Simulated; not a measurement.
**Run report: SnH$_{5}$ClO$_{2}$, molecular dynamics (part 1 of 4)**

System: SnH$_{5}$ClO$_{2}$.
Method: RKS B3LYP-D4/def2-SVP.

It belongs to a series of runs on one base structure; here: dynamics from the highest image of the converged band. Figures and captions count atoms from 1; the log counts them from 0 in places.

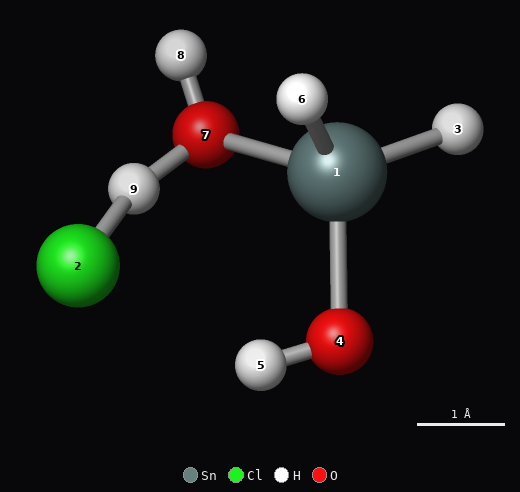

Figure 1. The starting structure (ball-and-stick view, seen at a tilt; atoms are numbered from 1 in the order of the input). Sticks mark near contacts.

## Input
```yaml
crystal:
  periodic: [false, false, false]
  atoms:
    - { symbol: Sn, position_ang: [0.324473, 0.263447, -0.440535] }
    - { symbol: Cl, position_ang: [-1.175796, 0.864674, 2.335284] }
    - { symbol: H, position_ang: [1.386007, 0.595137, -1.740412] }
    - { symbol: O, position_ang: [-1.331268, 1.251413, -0.811633] }
    - { symbol: H, position_ang: [-1.802675, 1.30856, 0.043697] }
    - { symbol: H, position_ang: [0.245794, -1.345604, 0.124045] }
    - { symbol: O, position_ang: [1.204804, 1.404653, 1.12097] }
    - { symbol: H, position_ang: [1.988295, 1.045206, 1.566072] }
    - { symbol: H, position_ang: [0.260065, 1.317915, 1.84131] }
basis:
  gaussian: { orbitals: def2-SVP }
hamiltonian:
  xc: b3lyp
  dispersion: d4
md:
  timestep: 0.5
  n_steps: 131
  ensemble: nve
  temperature: 300.0
  initial_velocities: maxwell_boltzmann
  seed: 10357
```

Machine: 2 threads of Arm Neoverse V2, 24 GiB of memory available, shared host.

Launched with:
```bash
dft run input.yaml --threads 2 --pin off --max-ram 3072MiB --backend cpu --events-out ev --progress --plain --runs-dir out
```

## Output
```
Engine: dft, aarch64-unknown-linux-gnu
Functional definition: B3LYP
  parameter a0 = 0.2
  parameter ax = 0.72
  parameter ac = 0.81
  exchange = (1 - a0 - ax)*slater_x + ax*b88_x + a0*exact_x
  correlation = (1 - ac)*vwn_rpa_c + ac*lyp_c
1093 factors; integrals over basis functions are off by at most 3.4e-4 eV
mean field evaluation 1: about -22516.3715 eV, gradient 6.9e1 eV
mean field evaluation 2: about -22471.6154 eV, gradient 1.6e2 eV
mean field evaluation 4: about -22524.8133 eV, gradient 1.4e1 eV
mean field evaluation 8: about -22525.1709 eV, gradient 1.8e-1 eV
mean field evaluation 16: about -22525.1710 eV, gradient 1.9e-5 eV
mean field -22525.17099383 eV, -827.7847659139 hartree, gradient 1.9e-5 eV, S^2 0.000000; 0 other end points of the search recorded, 0 dependent functions left out
the calculation of the forces begins
reference -22525.17124585 eV, -827.7847751754 hartree; 30, 30 occupied and 67, 67 virtual orbitals, 1093 factors
md step     0: t =     0.00 fs  T =   300.0 K  F+E_penalty+E_count = -22525.48514315 eV  E_kin = 0.271446 eV  conserved = -22525.21369715 eV  (27 SCF iters)
these checks for a lower state are left out or cut short: starts, cluster_reference, orbital_swaps, neighbouring_geometries, increment
1093 factors; integrals over basis functions are off by at most 3.4e-4 eV
mean field -22525.16696977 eV, -827.7846180325 hartree, gradient 7.8e-6 eV, S^2 0.000000; 0 other end points of the search recorded, 0 dependent functions left out
the calculation of the forces begins
reference -22525.16722194 eV, -827.7846272996 hartree; 30, 30 occupied and 67, 67 virtual orbitals, 1093 factors
md step     1: t =     0.50 fs  T =   295.0 K  F+E_penalty+E_count = -22525.48063487 eV  E_kin = 0.266930 eV  conserved = -22525.21370497 eV  (32 SCF iters, 3 dispersion substeps)
[... from here on the SCF iterations and repeated set-up lines of each step are left out, up to the last step ...]
md step     2: t =     1.00 fs  T =   280.6 K  F+E_penalty+E_count = -22525.46755736 eV  E_kin = 0.253937 eV  conserved = -22525.21362040 eV  (32 SCF iters, 3 dispersion substeps)
md step     3: t =     1.50 fs  T =   258.7 K  F+E_penalty+E_count = -22525.44756677 eV  E_kin = 0.234075 eV  conserved = -22525.21349174 eV  (32 SCF iters, 3 dispersion substeps)
md step     4: t =     2.00 fs  T =   231.8 K  F+E_penalty+E_count = -22525.42307995 eV  E_kin = 0.209720 eV  conserved = -22525.21335949 eV  (32 SCF iters, 3 dispersion substeps)
md step     5: t =     2.50 fs  T =   202.6 K  F+E_penalty+E_count = -22525.39660099 eV  E_kin = 0.183358 eV  conserved = -22525.21324336 eV  (32 SCF iters, 3 dispersion substeps)
md step     6: t =     3.00 fs  T =   173.7 K  F+E_penalty+E_count = -22525.37035167 eV  E_kin = 0.157207 eV  conserved = -22525.21314517 eV  (32 SCF iters, 3 dispersion substeps)
md step     7: t =     3.50 fs  T =   147.1 K  F+E_penalty+E_count = -22525.34619906 eV  E_kin = 0.133142 eV  conserved = -22525.21305696 eV  (32 SCF iters, 3 dispersion substeps)
md step     8: t =     4.00 fs  T =   124.6 K  F+E_penalty+E_count = -22525.32575379 eV  E_kin = 0.112782 eV  conserved = -22525.21297196 eV  (32 SCF iters, 3 dispersion substeps)
md step     9: t =     4.50 fs  T =   107.9 K  F+E_penalty+E_count = -22525.31049148 eV  E_kin = 0.097603 eV  conserved = -22525.21288805 eV  (32 SCF iters, 3 dispersion substeps)
md step    10: t =     5.00 fs  T =    98.4 K  F+E_penalty+E_count = -22525.30182451 eV  E_kin = 0.089017 eV  conserved = -22525.21280772 eV  (32 SCF iters, 3 dispersion substeps)
md step    11: t =     5.50 fs  T =    97.6 K  F+E_penalty+E_count = -22525.30108623 eV  E_kin = 0.088342 eV  conserved = -22525.21274406 eV  (32 SCF iters, 3 dispersion substeps)
md step    12: t =     6.00 fs  T =   106.7 K  F+E_penalty+E_count = -22525.30930647 eV  E_kin = 0.096573 eV  conserved = -22525.21273378 eV  (32 SCF iters, 3 dispersion substeps)
md step    13: t =     6.50 fs  T =   125.7 K  F+E_penalty+E_count = -22525.32660207 eV  E_kin = 0.113769 eV  conserved = -22525.21283351 eV  (32 SCF iters, 3 dispersion substeps)
md step    14: t =     7.00 fs  T =   152.8 K  F+E_penalty+E_count = -22525.35129715 eV  E_kin = 0.138221 eV  conserved = -22525.21307646 eV  (32 SCF iters, 3 dispersion substeps)
md step    15: t =     7.50 fs  T =   183.5 K  F+E_penalty+E_count = -22525.37944001 eV  E_kin = 0.166019 eV  conserved = -22525.21342065 eV  (32 SCF iters, 3 dispersion substeps)
md step    16: t =     8.00 fs  T =   211.9 K  F+E_penalty+E_count = -22525.40546505 eV  E_kin = 0.191714 eV  conserved = -22525.21375121 eV  (32 SCF iters, 3 dispersion substeps)
md step    17: t =     8.50 fs  T =   232.1 K  F+E_penalty+E_count = -22525.42394944 eV  E_kin = 0.210002 eV  conserved = -22525.21394732 eV  (28 SCF iters, 3 dispersion substeps)
md step    18: t =     9.00 fs  T =   240.4 K  F+E_penalty+E_count = -22525.43148207 eV  E_kin = 0.217530 eV  conserved = -22525.21395235 eV  (32 SCF iters, 3 dispersion substeps)
md step    19: t =     9.50 fs  T =   236.3 K  F+E_penalty+E_count = -22525.42759794 eV  E_kin = 0.213807 eV  conserved = -22525.21379107 eV  (32 SCF iters, 3 dispersion substeps)
md step    20: t =    10.00 fs  T =   222.1 K  F+E_penalty+E_count = -22525.41447534 eV  E_kin = 0.200938 eV  conserved = -22525.21353733 eV  (32 SCF iters, 3 dispersion substeps)
md step    21: t =    10.50 fs  T =   201.7 K  F+E_penalty+E_count = -22525.39582165 eV  E_kin = 0.182547 eV  conserved = -22525.21327514 eV  (32 SCF iters, 3 dispersion substeps)
md step    22: t =    11.00 fs  T =   179.6 K  F+E_penalty+E_count = -22525.37556231 eV  E_kin = 0.162492 eV  conserved = -22525.21307048 eV  (32 SCF iters, 3 dispersion substeps)
md step    23: t =    11.50 fs  T =   158.9 K  F+E_penalty+E_count = -22525.35677878 eV  E_kin = 0.143818 eV  conserved = -22525.21296091 eV  (32 SCF iters, 3 dispersion substeps)
md step    24: t =    12.00 fs  T =   141.6 K  F+E_penalty+E_count = -22525.34109362 eV  E_kin = 0.128140 eV  conserved = -22525.21295327 eV  (32 SCF iters, 3 dispersion substeps)
md step    25: t =    12.50 fs  T =   127.7 K  F+E_penalty+E_count = -22525.32856329 eV  E_kin = 0.115541 eV  conserved = -22525.21302234 eV  (32 SCF iters, 3 dispersion substeps)
md step    26: t =    13.00 fs  T =   116.0 K  F+E_penalty+E_count = -22525.31809028 eV  E_kin = 0.104976 eV  conserved = -22525.21311416 eV  (32 SCF iters, 3 dispersion substeps)
md step    27: t =    13.50 fs  T =   105.1 K  F+E_penalty+E_count = -22525.30828941 eV  E_kin = 0.095132 eV  conserved = -22525.21315789 eV  (32 SCF iters, 3 dispersion substeps)
md step    28: t =    14.00 fs  T =    94.5 K  F+E_penalty+E_count = -22525.29857175 eV  E_kin = 0.085472 eV  conserved = -22525.21310011 eV  (32 SCF iters, 3 dispersion substeps)
md step    29: t =    14.50 fs  T =    85.1 K  F+E_penalty+E_count = -22525.28992763 eV  E_kin = 0.076982 eV  conserved = -22525.21294581 eV  (32 SCF iters, 3 dispersion substeps)
md step    30: t =    15.00 fs  T =    79.6 K  F+E_penalty+E_count = -22525.28478627 eV  E_kin = 0.072007 eV  conserved = -22525.21277878 eV  (32 SCF iters, 3 dispersion substeps)
md step    31: t =    15.50 fs  T =    80.7 K  F+E_penalty+E_count = -22525.28570535 eV  E_kin = 0.072986 eV  conserved = -22525.21271983 eV  (32 SCF iters, 3 dispersion substeps)
md step    32: t =    16.00 fs  T =    89.2 K  F+E_penalty+E_count = -22525.29355059 eV  E_kin = 0.080714 eV  conserved = -22525.21283708 eV  (32 SCF iters, 3 dispersion substeps)
md step    33: t =    16.50 fs  T =   103.2 K  F+E_penalty+E_count = -22525.30649131 eV  E_kin = 0.093406 eV  conserved = -22525.21308520 eV  (32 SCF iters, 3 dispersion substeps)
md step    34: t =    17.00 fs  T =   118.6 K  F+E_penalty+E_count = -22525.32068177 eV  E_kin = 0.107344 eV  conserved = -22525.21333780 eV  (32 SCF iters, 3 dispersion substeps)
md step    35: t =    17.50 fs  T =   131.2 K  F+E_penalty+E_count = -22525.33215973 eV  E_kin = 0.118680 eV  conserved = -22525.21347945 eV  (28 SCF iters, 3 dispersion substeps)
md step    36: t =    18.00 fs  T =   138.3 K  F+E_penalty+E_count = -22525.33862094 eV  E_kin = 0.125150 eV  conserved = -22525.21347127 eV  (32 SCF iters, 3 dispersion substeps)
md step    37: t =    18.50 fs  T =   140.1 K  F+E_penalty+E_count = -22525.34007418 eV  E_kin = 0.126725 eV  conserved = -22525.21334965 eV  (32 SCF iters, 3 dispersion substeps)
md step    38: t =    19.00 fs  T =   138.3 K  F+E_penalty+E_count = -22525.33833280 eV  E_kin = 0.125146 eV  conserved = -22525.21318697 eV  (32 SCF iters, 3 dispersion substeps)
md step    39: t =    19.50 fs  T =   135.8 K  F+E_penalty+E_count = -22525.33590691 eV  E_kin = 0.122854 eV  conserved = -22525.21305251 eV  (32 SCF iters, 3 dispersion substeps)
md step    40: t =    20.00 fs  T =   134.7 K  F+E_penalty+E_count = -22525.33489770 eV  E_kin = 0.121905 eV  conserved = -22525.21299268 eV  (32 SCF iters, 3 dispersion substeps)
md step    41: t =    20.50 fs  T =   136.2 K  F+E_penalty+E_count = -22525.33624408 eV  E_kin = 0.123220 eV  conserved = -22525.21302367 eV  (32 SCF iters, 3 dispersion substeps)
md step    42: t =    21.00 fs  T =   139.6 K  F+E_penalty+E_count = -22525.33945681 eV  E_kin = 0.126327 eV  conserved = -22525.21312978 eV  (32 SCF iters, 3 dispersion substeps)
md step    43: t =    21.50 fs  T =   143.2 K  F+E_penalty+E_count = -22525.34287136 eV  E_kin = 0.129606 eV  conserved = -22525.21326585 eV  (32 SCF iters, 3 dispersion substeps)
md step    44: t =    22.00 fs  T =   144.8 K  F+E_penalty+E_count = -22525.34438506 eV  E_kin = 0.131021 eV  conserved = -22525.21336415 eV  (32 SCF iters, 3 dispersion substeps)
md step    45: t =    22.50 fs  T =   142.8 K  F+E_penalty+E_count = -22525.34252808 eV  E_kin = 0.129170 eV  conserved = -22525.21335828 eV  (32 SCF iters, 3 dispersion substeps)
md step    46: t =    23.00 fs  T =   137.3 K  F+E_penalty+E_count = -22525.33747162 eV  E_kin = 0.124248 eV  conserved = -22525.21322394 eV  (32 SCF iters, 3 dispersion substeps)
md step    47: t =    23.50 fs  T =   130.8 K  F+E_penalty+E_count = -22525.33134966 eV  E_kin = 0.118335 eV  conserved = -22525.21301470 eV  (32 SCF iters, 3 dispersion substeps)
md step    48: t =    24.00 fs  T =   126.6 K  F+E_penalty+E_count = -22525.32739226 eV  E_kin = 0.114541 eV  conserved = -22525.21285118 eV  (32 SCF iters, 3 dispersion substeps)
md step    49: t =    24.50 fs  T =   127.4 K  F+E_penalty+E_count = -22525.32809065 eV  E_kin = 0.115246 eV  conserved = -22525.21284437 eV  (32 SCF iters, 3 dispersion substeps)
md step    50: t =    25.00 fs  T =   133.2 K  F+E_penalty+E_count = -22525.33354515 eV  E_kin = 0.120538 eV  conserved = -22525.21300707 eV  (32 SCF iters, 3 dispersion substeps)
md step    51: t =    25.50 fs  T =   141.5 K  F+E_penalty+E_count = -22525.34127679 eV  E_kin = 0.128036 eV  conserved = -22525.21324070 eV  (32 SCF iters, 3 dispersion substeps)
md step    52: t =    26.00 fs  T =   148.4 K  F+E_penalty+E_count = -22525.34769378 eV  E_kin = 0.134282 eV  conserved = -22525.21341155 eV  (31 SCF iters, 3 dispersion substeps)
md step    53: t =    26.50 fs  T =   151.0 K  F+E_penalty+E_count = -22525.35011243 eV  E_kin = 0.136672 eV  conserved = -22525.21344000 eV  (27 SCF iters, 3 dispersion substeps)
md step    54: t =    27.00 fs  T =   148.8 K  F+E_penalty+E_count = -22525.34801005 eV  E_kin = 0.134678 eV  conserved = -22525.21333156 eV  (32 SCF iters, 3 dispersion substeps)
md step    55: t =    27.50 fs  T =   143.5 K  F+E_penalty+E_count = -22525.34300252 eV  E_kin = 0.129854 eV  conserved = -22525.21314810 eV  (32 SCF iters, 3 dispersion substeps)
md step    56: t =    28.00 fs  T =   138.1 K  F+E_penalty+E_count = -22525.33791080 eV  E_kin = 0.124944 eV  conserved = -22525.21296706 eV  (32 SCF iters, 3 dispersion substeps)
md step    57: t =    28.50 fs  T =   135.6 K  F+E_penalty+E_count = -22525.33555459 eV  E_kin = 0.122704 eV  conserved = -22525.21285013 eV  (31 SCF iters, 3 dispersion substeps)
md step    58: t =    29.00 fs  T =   138.1 K  F+E_penalty+E_count = -22525.33776088 eV  E_kin = 0.124929 eV  conserved = -22525.21283138 eV  (32 SCF iters, 3 dispersion substeps)
md step    59: t =    29.50 fs  T =   145.8 K  F+E_penalty+E_count = -22525.34481320 eV  E_kin = 0.131900 eV  conserved = -22525.21291320 eV  (32 SCF iters, 3 dispersion substeps)
md step    60: t =    30.00 fs  T =   157.3 K  F+E_penalty+E_count = -22525.35542116 eV  E_kin = 0.142356 eV  conserved = -22525.21306500 eV  (32 SCF iters, 3 dispersion substeps)
md step    61: t =    30.50 fs  T =   170.2 K  F+E_penalty+E_count = -22525.36722311 eV  E_kin = 0.153996 eV  conserved = -22525.21322717 eV  (32 SCF iters, 3 dispersion substeps)
md step    62: t =    31.00 fs  T =   181.7 K  F+E_penalty+E_count = -22525.37774432 eV  E_kin = 0.164418 eV  conserved = -22525.21332602 eV  (32 SCF iters, 3 dispersion substeps)
md step    63: t =    31.50 fs  T =   190.3 K  F+E_penalty+E_count = -22525.38553664 eV  E_kin = 0.172228 eV  conserved = -22525.21330869 eV  (32 SCF iters, 3 dispersion substeps)
md step    64: t =    32.00 fs  T =   196.5 K  F+E_penalty+E_count = -22525.39094929 eV  E_kin = 0.177763 eV  conserved = -22525.21318607 eV  (32 SCF iters, 3 dispersion substeps)
md step    65: t =    32.50 fs  T =   202.1 K  F+E_penalty+E_count = -22525.39590291 eV  E_kin = 0.182855 eV  conserved = -22525.21304795 eV  (32 SCF iters, 3 dispersion substeps)
md step    66: t =    33.00 fs  T =   209.4 K  F+E_penalty+E_count = -22525.40249863 eV  E_kin = 0.189485 eV  conserved = -22525.21301408 eV  (32 SCF iters, 3 dispersion substeps)
md step    67: t =    33.50 fs  T =   218.9 K  F+E_penalty+E_count = -22525.41122815 eV  E_kin = 0.198087 eV  conserved = -22525.21314111 eV  (32 SCF iters, 3 dispersion substeps)
md step    68: t =    34.00 fs  T =   228.5 K  F+E_penalty+E_count = -22525.42013616 eV  E_kin = 0.206764 eV  conserved = -22525.21337169 eV  (30 SCF iters, 3 dispersion substeps)
md step    69: t =    34.50 fs  T =   234.4 K  F+E_penalty+E_count = -22525.42567612 eV  E_kin = 0.212098 eV  conserved = -22525.21357771 eV  (32 SCF iters, 3 dispersion substeps)
md step    70: t =    35.00 fs  T =   233.2 K  F+E_penalty+E_count = -22525.42463875 eV  E_kin = 0.210986 eV  conserved = -22525.21365285 eV  (28 SCF iters, 3 dispersion substeps)
md step    71: t =    35.50 fs  T =   223.5 K  F+E_penalty+E_count = -22525.41579044 eV  E_kin = 0.202219 eV  conserved = -22525.21357119 eV  (31 SCF iters, 3 dispersion substeps)
md step    72: t =    36.00 fs  T =   206.6 K  F+E_penalty+E_count = -22525.40032614 eV  E_kin = 0.186947 eV  conserved = -22525.21337940 eV  (31 SCF iters, 3 dispersion substeps)
md step    73: t =    36.50 fs  T =   185.7 K  F+E_penalty+E_count = -22525.38119646 eV  E_kin = 0.168041 eV  conserved = -22525.21315508 eV  (31 SCF iters, 3 dispersion substeps)
md step    74: t =    37.00 fs  T =   164.6 K  F+E_penalty+E_count = -22525.36191098 eV  E_kin = 0.148941 eV  conserved = -22525.21296976 eV  (32 SCF iters, 3 dispersion substeps)
md step    75: t =    37.50 fs  T =   146.5 K  F+E_penalty+E_count = -22525.34539764 eV  E_kin = 0.132527 eV  conserved = -22525.21287016 eV  (28 SCF iters, 3 dispersion substeps)
md step    76: t =    38.00 fs  T =   133.0 K  F+E_penalty+E_count = -22525.33324223 eV  E_kin = 0.120370 eV  conserved = -22525.21287236 eV  (28 SCF iters, 3 dispersion substeps)
md step    77: t =    38.50 fs  T =   124.3 K  F+E_penalty+E_count = -22525.32542471 eV  E_kin = 0.112464 eV  conserved = -22525.21296103 eV  (28 SCF iters, 3 dispersion substeps)
md step    78: t =    39.00 fs  T =   118.8 K  F+E_penalty+E_count = -22525.32057553 eV  E_kin = 0.107485 eV  conserved = -22525.21309028 eV  (27 SCF iters, 3 dispersion substeps)
md step    79: t =    39.50 fs  T =   114.4 K  F+E_penalty+E_count = -22525.31672171 eV  E_kin = 0.103530 eV  conserved = -22525.21319163 eV  (28 SCF iters, 3 dispersion substeps)
md step    80: t =    40.00 fs  T =   109.6 K  F+E_penalty+E_count = -22525.31236796 eV  E_kin = 0.099170 eV  conserved = -22525.21319788 eV  (28 SCF iters, 3 dispersion substeps)
md step    81: t =    40.50 fs  T =   104.4 K  F+E_penalty+E_count = -22525.30751634 eV  E_kin = 0.094433 eV  conserved = -22525.21308351 eV  (28 SCF iters, 3 dispersion substeps)
md step    82: t =    41.00 fs  T =   100.7 K  F+E_penalty+E_count = -22525.30400404 eV  E_kin = 0.091103 eV  conserved = -22525.21290055 eV  (28 SCF iters, 3 dispersion substeps)
```

Timing: the B3LYP-D4/def2-SVP dynamics run behind this (9 atoms in its input) needed 5 min (wall time) on 2 threads of Arm Neoverse V2. The machine was shared with other jobs. The program was a development build.
